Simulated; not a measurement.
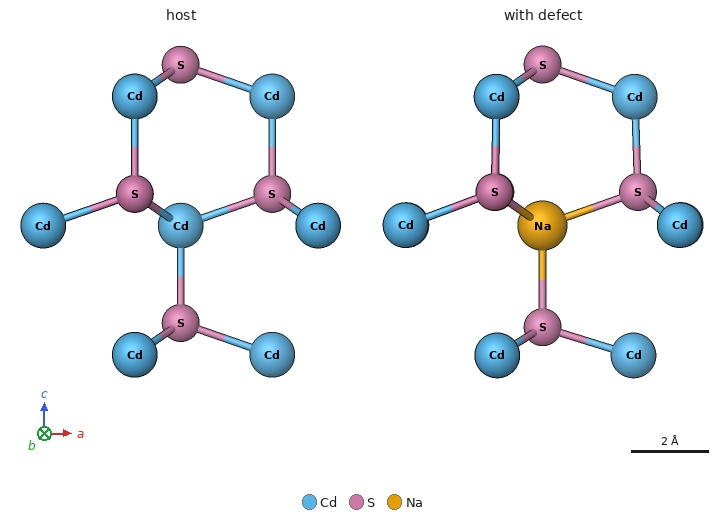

Left: perfect CdS. Right: the same region with one point defect, after relaxing the atoms in a supercell of 96 sites. A ball-and-stick model of the atoms within 4.6 Å of one point, in a slice 4.2 Å thick across the line of sight, seen along the b axis.

Computed with an electronic-structure code, DFT, PBEsol, PAW, plane waves. Set-up: plane-wave cutoff 420 eV; k-point mesh 1 × 1 × 1; mesh shifted by (0.25, 0.25, 0.25); no spin polarisation. Fermi-Dirac smearing of 0.01 eV. A uniform background neutralises the charged cell. The axes drawn are those of the host's conventional cell.

Q: Which defect is it?

A: A cadmium atom is replaced by sodium.

The charge state of the cell is −1.

Q: What does the relaxation do around it?

A: In the host the Cd atom has 4 S at 2.52 to 2.53 Å; the Na atom ends with 4 S at 2.63 to 2.64 Å. Of the host's atoms, a sulfur atom moves furthest from its site, by 0.12 Å.

Limits of the set-up: the cell is charged, on a uniform background, and energies carry no finite-size correction.

Time and hardware: the PBEsol relaxation behind this (96 atoms in its input) took 6.3 s (wall time) on one NVIDIA GB200 GPU, with 8 threads of Arm Neoverse V2. The machine was shared, so the time is rough. The program was a development build.
